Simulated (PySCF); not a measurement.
# Atomic calculation for Ta³⁺

- system: Ta³⁺, configuration 1s2 2s2 2p6 3s2 3p6 3d10 4s2 4p6 4d10 4f14 5s2 5p6 5d2, multiplicity 3.
- method: unrestricted PBE, aug-cc-pwCVDZ-PP with ECP60, scalar-relativistic core potential (PySCF)

**The program's output (extracts)**
```
damping factor = 0
level_shift factor = 0
DIIS = <class 'pyscf.scf.diis.CDIIS'>
diis_start_cycle = 1
diis_space = 10
diis_damp = 0
SCF conv_tol = 1e-09
SCF conv_tol_grad = None
number electrons alpha = 6  beta = 4
XC functionals = PBE
    J. P. Perdew, K. Burke, and M. Ernzerhof.,  Phys. Rev. Lett. 77, 3865 (1996)
    J. P. Perdew, K. Burke, and M. Ernzerhof.,  Phys. Rev. Lett. 78, 1396 (1997)
    J. P. Perdew, K. Burke, and M. Ernzerhof.,  Phys. Rev. Lett. 77, 3865 (1996)
    J. P. Perdew, K. Burke, and M. Ernzerhof.,  Phys. Rev. Lett. 78, 1396 (1997)
cycle= 1 E= -55.5824519418885  delta_E= -0.0031  |g|= 0.0127  |ddm|= 0.821
cycle= 2 E= -55.5824925950915  delta_E= -4.07e-05  |g|= 0.00465  |ddm|= 0.177
cycle= 3 E= -55.5824995745288  delta_E= -6.98e-06  |g|= 9.17e-05  |ddm|= 0.0483
cycle= 4 E= -55.5824995773059  delta_E= -2.78e-09  |g|= 3.16e-06  |ddm|= 0.00108
cycle= 5 E= -55.5824995773093  delta_E= -3.38e-12  |g|= 6.12e-08  |ddm|= 3.13e-05
converged SCF energy = -55.5824995773093  <S^2> = 2.0006041  2S+1 = 3.0004027
```

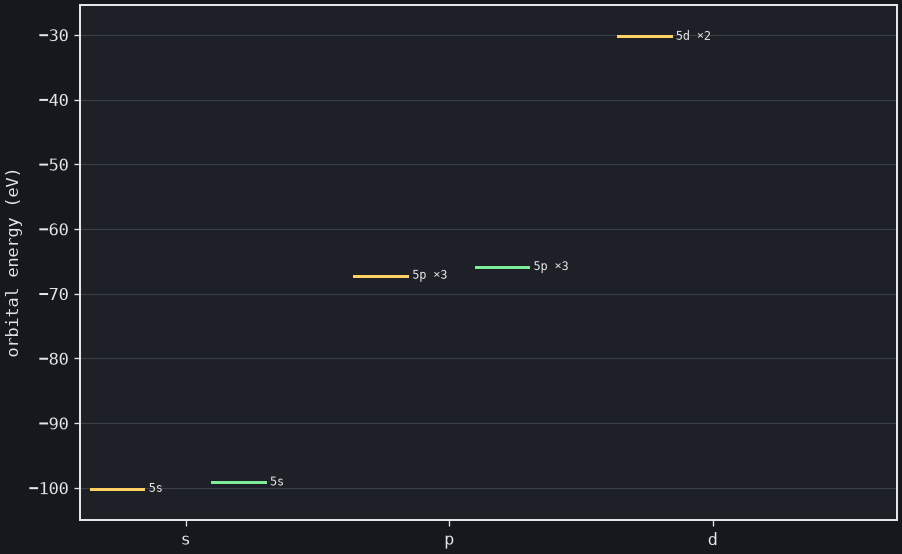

Figure 1. Orbital energies of the mean field, from the top down to −100.1 eV, by angular momentum, α spin at the left of each column and β at the right; ×n counts the orbitals under one label. The highest filled orbital is 5d α at −30.2 eV, the lowest empty one d α at −29.4 eV.

**Input file**
```python
from pyscf import gto, scf, dft, mp, cc
mol = gto.M(atom="Ta 0 0 0", charge=3, spin=2, symmetry="D2h",
            basis="aug-cc-pwCVDZ-PP",
            ecp="aug-cc-pwCVDZ-PP")
mf = dft.UKS(mol, xc="PBE")
mf.irrep_nelec = {'Ag': (2, 1), 'B1g': (1, 0), 'B1u': (1, 1), 'B2u': (1, 1), 'B3u': (1, 1)}
mf.kernel()
```

The script is an equivalent of what the driver set up; the driver started from orbitals of its own, so the log can be shorter than this script's would be, and it computed the properties (radii, ⟨L²⟩, response) afterwards. It held the occupations shell by shell, which the script's counts by irreducible representation don't always enforce.

**Key numbers**

```tsv
quantity	value
outcome	converged
total energy (valence electrons, under a core potential)	−55.582500 hartree
⟨S²⟩	2.001
⟨L²⟩	12.00
SCF iterations	5
hardware	1 CPU thread, shared host
CPU time	1.5 s (integrals apart)
```
